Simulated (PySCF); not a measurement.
# HfH2Cl2O2 (SMILES Cl[Hf](Cl)(O)O): levels of theory compared

We compute a comparison of 3 runs (BLYP/def2-SVP, TPSS/def2-SVP, r2SCAN/def2-SVP) of HfH2Cl2O2. The job is set up through a Python script.

The calculation is run with PySCF 2.14.0.

### Step 1. Starting point

HfH2Cl2O2: 7 atoms, total charge 0, spin state singlet. SMILES: `Cl[Hf](Cl)(O)O`. Geometry: relaxed at PBE0-D4/def2-TZVP. This is one conformer, not always the lowest.

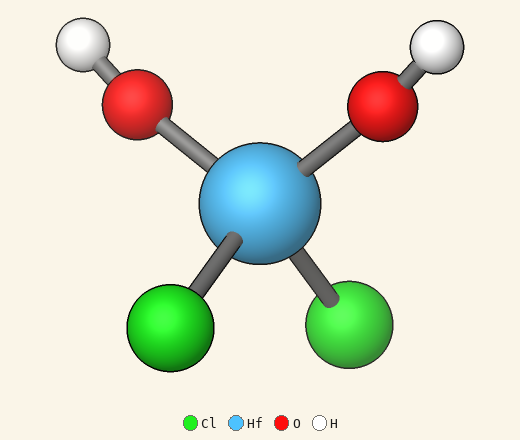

The structure, seen from a chosen angle (chlorine green, hafnium blue, oxygen red, hydrogen white).

### Step 2. A single-point energy at BLYP/def2-SVP (core potential) (run 1)

calc.py reads:

```python
from pyscf import gto, dft

mol = gto.M(
    atom='''
Cl      -1.456370      -2.174970       0.002810
Hf       0.098690      -0.403750      -0.023700
Cl       2.292700      -1.246870      -0.201240
O       -0.257230       0.704790      -1.520890
O       -0.055410       0.574120       1.593960
H       -0.457210       1.368980      -2.172410
H       -0.165190       1.177700       2.321450
''',
    spin=0,
    verbose=3,
    charge=0,
    max_memory=1860,
    ecp={'Hf': 'def2-svp'},
    basis='def2-svp',
)

mf = dft.RKS(mol)
mf.xc = 'blyp'
mf.conv_tol = 1e-10
mf.grids.level = 5
mf.kernel()
if not mf.converged:
    mf = mf.newton().run(mf.mo_coeff, mf.mo_occ)

e_final = mf.e_tot
print(f'total energy: {e_final:.8f} hartree')
```

The run is started by

```bash
$ OMP_NUM_THREADS=1 python calc.py
```

The log of the run:

```text
converged SCF energy = -1119.91281751375
total energy: -1119.91281751 hartree
```

Run time: 58 s. Hardware: 1 thread of Intel Xeon at 2.50GHz (Skylake/Cascade Lake), shared host; peak memory 0.56 GiB.

### Step 3. The energy at TPSS/def2-SVP (core potential) (run 2)

run.py reads:

```python
# Cl[Hf](Cl)(O)O
from pyscf import gto, dft

mol = gto.M(
    atom='''
Cl    -2.752140    -4.110098     0.005310
Hf     0.186497    -0.762977    -0.044787
Cl     4.332575    -2.356243    -0.380288
O     -0.486094     1.331860    -2.874066
O     -0.104710     1.084930     3.012148
H     -0.864002     2.586997    -4.105260
H     -0.312164     2.225530     4.386905
''',
    unit='bohr',
    basis='def2-svp',
    max_memory=1860,
    spin=0,
    ecp={'Hf': 'def2-svp'},
    verbose=4,
    charge=0,
)

mf = dft.RKS(mol)
mf.xc = 'tpss'
mf.grids.level = 5
mf.conv_tol = 1e-10
mf.kernel()
if not mf.converged:
    mf = mf.newton().run(mf.mo_coeff, mf.mo_occ)

e_tot = mf.e_tot
print('E(%s) = %.9f' % ('TPSS', e_tot))
```

The run is started by

```bash
$ OMP_NUM_THREADS=1 python run.py
```

The log of the run:

```text
PySCF version 2.14.0

[... 82 lines left out ...]
converged SCF energy = -1120.03073149707
E(TPSS) = -1120.030731497
```

Run time: 1.7 min. Hardware: 1 thread of Intel Xeon at 2.50GHz (Skylake/Cascade Lake), shared host; peak memory 0.58 GiB.

### Step 4. The energy at r2SCAN/def2-SVP (core potential) (run 3)

input.xyz reads:

```xyz
7
Cl2H2HfO2
Cl    -1.456370    -2.174970     0.002810
Hf     0.098690    -0.403750    -0.023700
Cl     2.292700    -1.246870    -0.201240
O     -0.257230     0.704790    -1.520890
O     -0.055410     0.574120     1.593960
H     -0.457210     1.368980    -2.172410
H     -0.165190     1.177700     2.321450
```

job.py reads:

```python
from pyscf import gto, dft

mol = gto.M(
    atom='input.xyz',
    verbose=3,
    max_memory=1860,
    ecp={'Hf': 'def2-svp'},
    basis='def2-svp',
    charge=0,
)

mf = dft.RKS(mol)
mf.xc = 'r2scan'
mf.grids.level = 5
mf.conv_tol = 1e-10
mf.kernel()
if not mf.converged:
    mf = mf.newton().run(mf.mo_coeff, mf.mo_occ)

e_final = mf.e_tot
print('Final energy', e_final)
```

The run is started by

```bash
$ OMP_NUM_THREADS=1 python job.py
```

The log of the run:

```text
converged SCF energy = -1119.86441739863
Final energy -1119.8644173986338
```

It took 81 s on 1 thread of Intel Xeon at 2.50GHz (Skylake/Cascade Lake), shared host; peak memory 0.58 GiB.

### Step 5. Overview of the runs

```
run                             level   energy (Eh)  dipole moment (D)  HOMO energy (eV)  LUMO energy (eV)  wall time
  1    BLYP/def2-SVP (core potential)  -1119.912818               3.94             -7.14             -1.15       58 s
  2    TPSS/def2-SVP (core potential)  -1120.030731               4.15             -7.55             -1.25    1.7 min
  3  r2SCAN/def2-SVP (core potential)  -1119.864417               4.16             -7.83             -1.21       81 s
```

### Step 6. What came out

```
            quantity           value
 run 3: total energy  -1119.86442 Eh
run 3: dipole moment          4.16 D
  run 3: HOMO energy        -7.83 eV
  run 3: LUMO energy        -1.21 eV
run 3: HOMO–LUMO gap         6.62 eV
```

In words: The dipole moment (its size) runs from 3.94 D (BLYP/def2-SVP) to 4.16 D (r2SCAN/def2-SVP). The HOMO–LUMO gap runs from 5.99 eV (BLYP/def2-SVP) to 6.62 eV (r2SCAN/def2-SVP). Totals of different functionals can't be ranked against each other. All runs together took 4 min, the longest 1.7 min.
